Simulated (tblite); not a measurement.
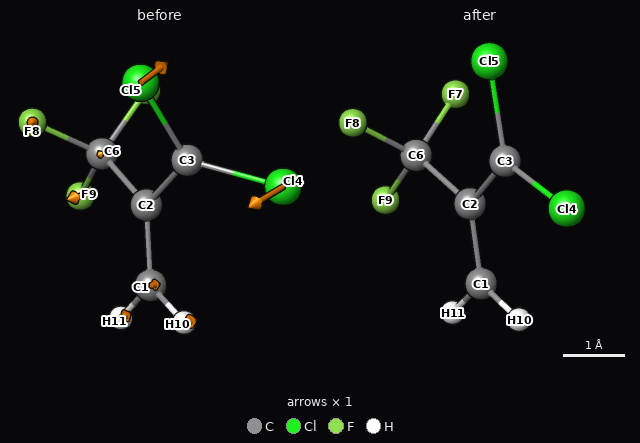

The structure of C4H2Cl2F3 (multiplicity 2) before (left) and after (right) a relaxation, at one scale. The orange arrows give the displacements, at their true length.

Style: ball-and-stick. Shown from a free direction.

Theory: GFN2-xTB geometry optimisation, gas phase in tblite. 

Question: Summarise the run.

Answer: The atom that moves furthest after the best rigid fit is Cl4 (0.95 Å). Largest moves by element: Cl 0.95 Å, H 0.34 Å, F 0.32 Å, C 0.22 Å. Near-neighbour distances that change, for instance: C2–C3 1.440 → 1.402 Å, C6–F9 1.366 → 1.336 Å, C3–Cl4 1.726 → 1.699 Å, C1–H10 1.099 → 1.073 Å. Among the angles between lasting bonds that change: C1–C2–C6 121.9° → 118.8°, H10–C1–H11 116.0° → 118.2°. Among other motions, groups turn about C2–C3 by about 45°. The energy falls by 7.70 kcal/mol in 57 geometry steps.

The GFN2-xTB geometry optimisation behind this (11 atoms in its input) took 0.36 s of wall time on one thread of Arm Neoverse V2, with a peak memory of 0.18 GiB. The host was shared with other jobs, which can slow a run.
